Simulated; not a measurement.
# Thickness series of a Ag/MgO/Au junction, part 3 of 6

How fast does the current through Ag/MgO/Au fall with each added layer? The lower electrode is Ag fcc(001), the upper one Au fcc(001); the barrier is MgO rock salt(001) (non-polar). In the first transport cell, after relaxation, the nearest pair of electrode and barrier is Ag–O at 2.54 Å, along the normal, at the lower face and Au–Mg at 3.16 Å, along the normal, at the upper one. All share a net of side 3.005 Å, which strains the lower electrode by +2.4 %, the upper one by +2.2 % and the barrier by +0.0 %, against typed lattice constants near PBE's. The first steps treat the bulk electrodes alone.

PBE DFT, plane waves, PAW files (the session's first sound run).

So far. Step 4 (Relaxation): The largest force component on a free atom ends at 0.013 eV/Å. The work functions of the outer faces are 4.30 and 4.97 eV.

## (5) Transmission over a wide range of energy

This step: PBE DFT, plane waves, PAW files; ballistic transmission by layer matching between semi-infinite leads.

System of this step: Ag/MgO/Au. The cell holds 24 atoms: 8 Ag, 4 O, 4 Mg and 8 Au. Its edges and angles: a = 3.005 Å, b = 3.005 Å, c = 54.039 Å, α = 90.0°, β = 90.0°, γ = 90.0°. Regions: left electrode, 8 atoms (8 Ag); barrier, 8 atoms (4 O and 4 Mg); right electrode, 8 atoms (8 Au). Vacuum lies along c.

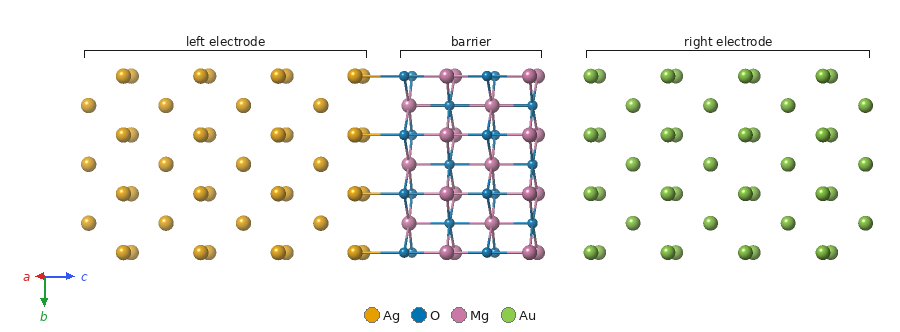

The cell of this step (silver orange, oxygen blue, magnesium pink, gold green). 1×3×1 cells are drawn. Some periodic images of atoms are drawn too.

The relaxed core is set between ideal electrode layers (this cell holds 4 atomic planes between the electrodes; where that differs from the relaxed slab, whole periods were copied in or cut out without a new relaxation), which the solver continues as semi-infinite leads. A wide energy window on a coarse mesh (12×12) shows where the Fermi level lies against the barrier's bands; the projected density of states shows how far the metals' states reach in.

The input, input.yaml:

```yaml
crystal:
  lattice:
    - [3.005, 0.0, 0.0]
    - [0.0, 3.005, 0.0]
    - [0.0, 0.0, 54.0391975278]
  atoms:
    - { symbol: Ag, position: [0.5, 0.5, 0.1295356023] }
    - { symbol: Ag, position: [0.0, 0.0, 0.1664421132] }
    - { symbol: Ag, position: [0.5, 0.5, 0.2033486241] }
    - { symbol: Ag, position: [0.0, 0.0, 0.240255135] }
    - { symbol: Ag, position: [0.5, 0.5, 0.277161646] }
    - { symbol: Ag, position: [0.0, 0.0, 0.3140681569] }
    - { symbol: Ag, position: [0.5, 0.5, 0.3509746678] }
    - { symbol: Ag, position: [0.0, 0.0, 0.3872020533] }
    - { symbol: O, position: [0.0, 0.0, 0.434156913] }
    - { symbol: Mg, position: [0.5, 0.5, 0.4350703521] }
    - { symbol: O, position: [0.5, 0.5, 0.47367671] }
    - { symbol: Mg, position: [0.0, 0.0, 0.4747790907] }
    - { symbol: O, position: [0.0, 0.0, 0.5131851798] }
    - { symbol: Mg, position: [0.5, 0.5, 0.5142888303] }
    - { symbol: O, position: [0.5, 0.5, 0.552836151] }
    - { symbol: Mg, position: [0.0, 0.0, 0.5537676965] }
    - { symbol: Au, position: [0.0, 0.0, 0.6122627151] }
    - { symbol: Au, position: [0.5, 0.5, 0.6487102447] }
    - { symbol: Au, position: [0.0, 0.0, 0.6856692702] }
    - { symbol: Au, position: [0.5, 0.5, 0.7226282957] }
    - { symbol: Au, position: [0.0, 0.0, 0.7595873212] }
    - { symbol: Au, position: [0.5, 0.5, 0.7965463467] }
    - { symbol: Au, position: [0.0, 0.0, 0.8335053722] }
    - { symbol: Au, position: [0.5, 0.5, 0.8704643977] }
kpoints:
  mp_grid: { grid: [10, 10, 1] }
scf:
  occupations: { method: fermi_dirac, width: 0.1 }
  max_iter: 150
hamiltonian:
  xc: pbe
output:
  transmission:
    kmesh: [12, 12]
    e_range: [-4, 2]
    de: 0.1
    leads: [[3, 4], [20, 21]]
  dos: { projected: true, e_range: [-6, 5], de: 0.05 }
  write_potential: true
  write_density: true
  volumetric_format: npy
  elf: true
```

Started as:

```sh
> dft run input.yaml --threads 4 --pin off --max-ram 12288MiB --backend cpu --events-out ev --progress --plain --runs-dir out
```

Numbers of over 12 decimals in the logs are rounded to 6 here.

The log of the run:

```text
[...]
Crystal: 24 atoms, lattice volume = 487.975 Å³
Basis set: ecut = 420 eV, 9349 PW (Γ)
Bands: 221, of which v1, the nominal top of the filled ones, is band 184 counted from 1 (183 counted from 0)
Symmetry: 8 space group operations
[...]
k-points: 21 of 100
[...]
SCF iter   1: F=—  HF=-175893.198732 eV  |F-HF|=—  |Δ(HF+E_count)|=         —  Δρ=5.17e-3  dr2=3.30e1  ethr=1.77e-3  ⟨swp⟩=6.0  Hψ=17272  notcnv=0  defer=336
[...]
SCF iter  10: F=-175892.949960 eV  HF=-175892.949960 eV  |F-HF|=1.68e-8  |Δ(HF+E_count)|=   2.95e-8  Δρ=9.19e-7  dr2=1.96e-8  ethr=2.72e-11  ⟨swp⟩=3.7  Hψ=10033  notcnv=0
SCF 1 converged in 10 iterations: F = -175892.949960 eV  dr2 = 1.96e-8
[...]
transmission: 130 of 1288 steps passed
transmission: 260 of 1288 steps passed
[...]
transmission: 1288 of 1288 steps passed
WARN: The output density's exchange-correlation potential varies sharply where the density is thin. Do not read a vacuum level from v_tot or v_xc, or from such a field of the output density. On a cell that repeats whose density bears no net charge and no dipole along the vacuum's axis use v_es (v_loc + v_h of the components); under efield.dipole_correction with no amplitude use v_es + v_field, which holds any externa [...]
SCF converged after 10 iterations
Free energy (F): -175892.949960 eV
[...]
Internal energy: -175892.761263 eV  (E = F + TS)
E sigma→0 (E₀):  -175892.855611 eV
Entropy (-TS):   -0.188697 eV (-7.862 meV/atom)
Fermi energy:    10.771995 eV
[...]
--- Band table (eV; the first three rows and the last of 21) ---
  k-point 0: bands = [... 180 lower, 8.8515, 8.8728, 8.8872, 9.0891, 9.0891, 9.2878, 9.2878, 9.5451, ... 33 higher]
  k-point 1: bands = [... 180 lower, 8.8037, 8.8313, 8.9745, 9.0551, 9.0801, 9.2785, 9.4354, 9.8514, ... 33 higher]
  k-point 2: bands = [... 180 lower, 8.9326, 8.9590, 9.0306, 9.1747, 9.2243, 9.2533, 10.1797, 10.5053, ... 33 higher]
  k-point 20: bands = [... 180 lower, 13.1282, 13.1282, 13.1752, 13.1752, 14.2148, 14.2148, 14.5225, 14.5225, ... 33 higher]
--- Transmission ---
  basis      : 81 plane waves across, 46 finite elements along
  points     : 28, standing for a mesh of 12 x 12
  energies   : 61 from -4.000000 to 2.000000 eV about the Fermi level, 0.100000 eV apart; the leads are filled to 0.000000 eV, and channels, transmission and decay are at 0.000000 eV
  crystal 0  : Ag1, at the sites [3, 4], period 1.9944 Å, over 13.96 Å; its Hamiltonian steps by up to 4.9 meV
    offset         : up to 0.0000 Å between an atom of the period and one for which it stands
    channels       : 1.006944e0 a spin
    conductance    : none, the energies end too early or step too widely for 300 K: set another output.transmission.e_range or a lower de, or, where they end at an eighth of basis.ecutwfc, a higher one
    slowest decay  : 0.2008 /Å at (0.5000, 0.0000)
  crystal 1  : Au1, at the sites [20, 21], period 1.9972 Å, over 13.98 Å; its Hamiltonian steps by up to 13.5 meV
[...]
channels       : 1.006944e0 a spin
[...]
slowest decay  : 0.0923 /Å at (0.5000, 0.3333)
  junction   : crystal 0 to crystal 1, 13.28 to 39.35 Å
    transmission   : 5.803815e-4 a spin
[...]
```

It took 2.5 min on 4 threads of AMD EPYC 7R43, shared host; peak memory 3.9 GiB; 9.5 min of CPU time.

The column dr2 measures how far the density is from self-consistency, as an energy; F and HF (Harris–Foulkes) agree once it is small.

This step gave:

```yaml
free_energy: -175892.9500 eV
fermi_energy: 10.77 eV
level_to_which_the_leads_are_filled: 0 eV from the Fermi level
transmission_at_the_fermi_level_a_spin_zone_mean: 5.80e-4
channels_of_the_lower_lead: 1.007
channels_of_the_upper_lead: 1.007
potential_step_in_the_lower_lead: 4.9 meV
potential_step_in_the_upper_lead: 13.5 meV
```

One spin. Transmission, zone mean against energy, zero at the Fermi level:

| energy (eV) | transmission, zone mean |
| --- | --- |
| -4.000 | 0.154 |
| -3.500 | 0.169 |
| -3.100 | 0.391 |
| -3.000 | 0.359 |
| -2.800 | 0.224 |
| -2.600 | 0.196 |
| -2.500 | 0.153 |
| -2.000 | 0.0484 |
| -1.500 | 0.00454 |
| -1.000 | 9.9e-4 |
| -0.500 | 6.2e-4 |
| 0.000 | 5.8e-4 |
| 0.500 | 7.4e-4 |
| 1.000 | 0.00128 |
| 1.500 | 0.00280 |
| 2.000 | 0.00338 |

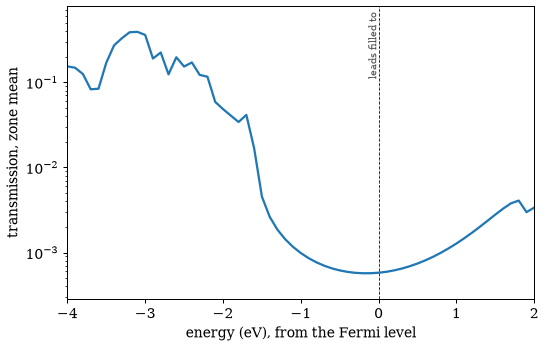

Transmission, zone mean against energy.

One spin. Table of open channels, zone mean by energy, zero at the Fermi level:

| energy (eV) | lower lead | upper lead |
| --- | --- | --- |
| -4.0000 | 2.36 | 2.14 |
| -3.8000 | 2.53 | 1.67 |
| -3.5000 | 2.37 | 2.40 |
| -3.3000 | 2.61 | 2.22 |
| -3.0000 | 2.39 | 2.31 |
| -2.8000 | 1.01 | 2.17 |
| -2.5000 | 0.535 | 2.33 |
| -2.3000 | 0.535 | 2.25 |
| -2.0000 | 0.646 | 2.32 |
| -1.8000 | 0.701 | 1.23 |
| -1.5000 | 0.757 | 0.771 |
| -1.3000 | 0.757 | 0.812 |
| -1.0000 | 0.812 | 0.812 |
| -0.8000 | 0.840 | 0.840 |
| -0.5000 | 0.896 | 0.896 |
| -0.3000 | 0.951 | 0.951 |
| 0.0000 | 1.01 | 1.01 |
| 0.2000 | 0.951 | 1.01 |
| 0.5000 | 1.01 | 1.01 |
| 0.7000 | 1.01 | 1.15 |
| 1.0000 | 1.03 | 1.16 |
| 1.2000 | 0.979 | 1.16 |
| 1.5000 | 0.993 | 1.05 |
| 1.7000 | 1.05 | 1.05 |
| 2.0000 | 0.965 | 1.15 |

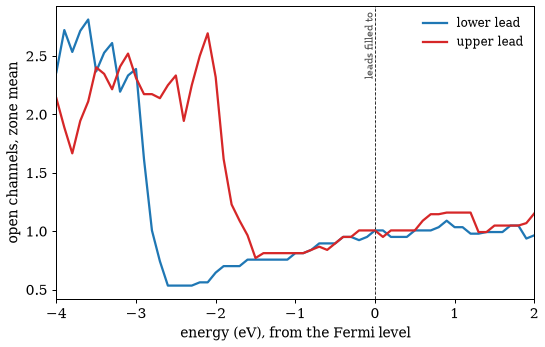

Open channels, zone mean against energy.

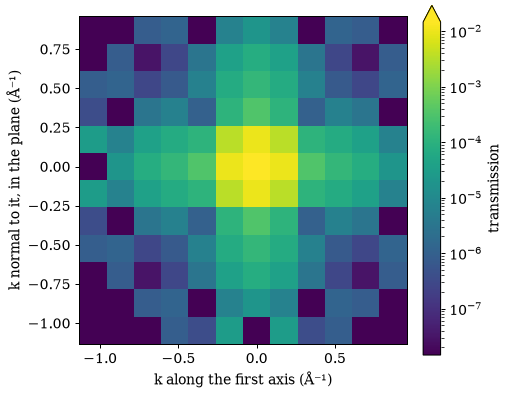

Transmission over k1 and k2. At 0.0000 eV from the Fermi level; zeros and values more than six decades under the largest are shown at that floor.

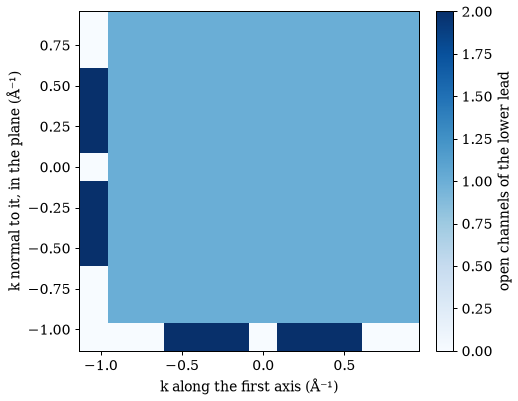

Open channels of the lower lead over k1 and k2. At 0.0000 eV from the Fermi level.

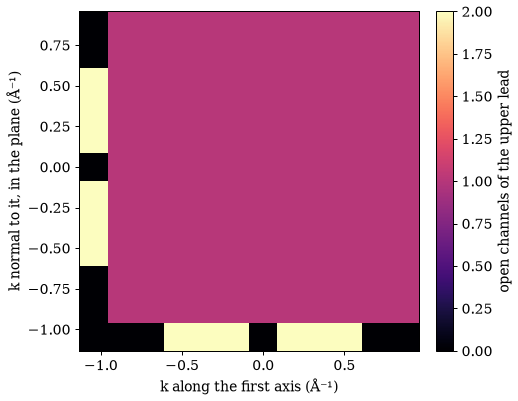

Open channels of the upper lead over k1 and k2. At 0.0000 eV from the Fermi level.

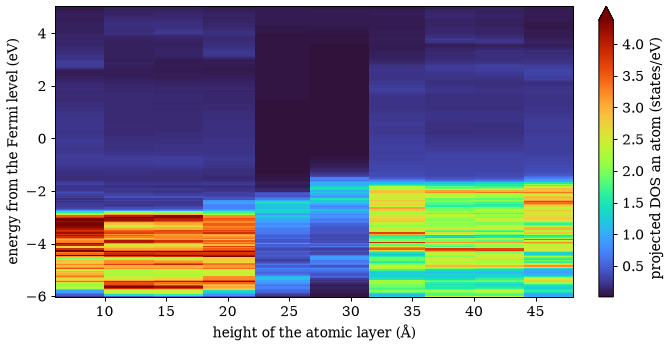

Projected DOS an atom over height of the atomic layer and energy from the Fermi level. Layers: Ag Ag Ag Ag Ag Ag Ag Ag MgO MgO MgO MgO Au Au Au Au Au Au Au Au; projections on atoms miss part of the total, and the computed bands can run out at the top of the range; a column is the mean of 2 neighbouring layers, the last of those left over.

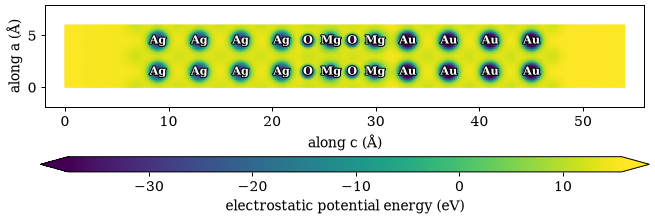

Electrostatic potential energy in the ca plane at fractional y = 0.000, with atoms of Ag and O and Mg and Au within 0.2 Å of it. With pseudopotentials it is smooth inside the atoms' cores, unlike the true potential. The map starts off the cell's origin, so that atoms lie inside it.

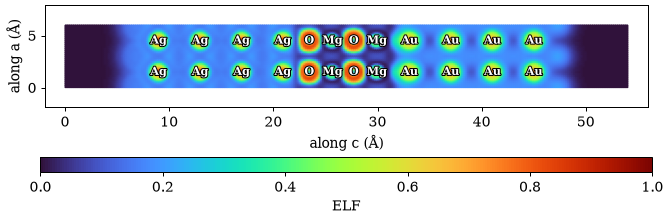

ELF in the ca plane at fractional y = 0.000, with atoms of Ag and O and Mg and Au within 0.2 Å of it. It is the smooth field of the valence electrons, not physical close to the nuclei. The map starts off the cell's origin, so that atoms lie inside it.

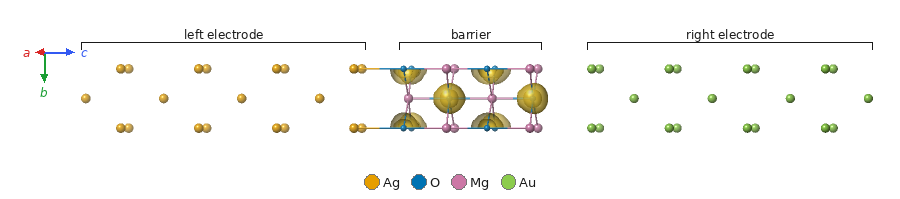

Surface of ELF = 0.79.

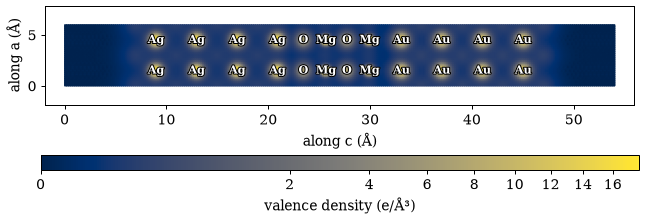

Valence density in the ca plane at fractional y = 0.000, with atoms of Ag and O and Mg and Au within 0.2 Å of it. It is the smooth field of the valence electrons, not physical close to the nuclei. The map starts off the cell's origin, so that atoms lie inside it. The colour scale is stretched toward low values.

At the Fermi level the transmission is 5.8e-4, as a zone mean for one spin on this coarse mesh. At the Fermi level the layers of this cell's barrier hold from 0.0029 to 0.039 states an eV and atom. In the worse lead the potential repeats within 14 meV, which the program lets pass.

(Part 3 of 6 ends here.)

[Logs are printed without paths, hosts, clocks, repeated set-up lines and the standing remarks that a program may print on its own settings, such as how far it seeks lower states.]

[Hosts, paths, dates, database ids (printed as entryN), source tags and the programs' standing remarks are cut or masked in the printed files.]
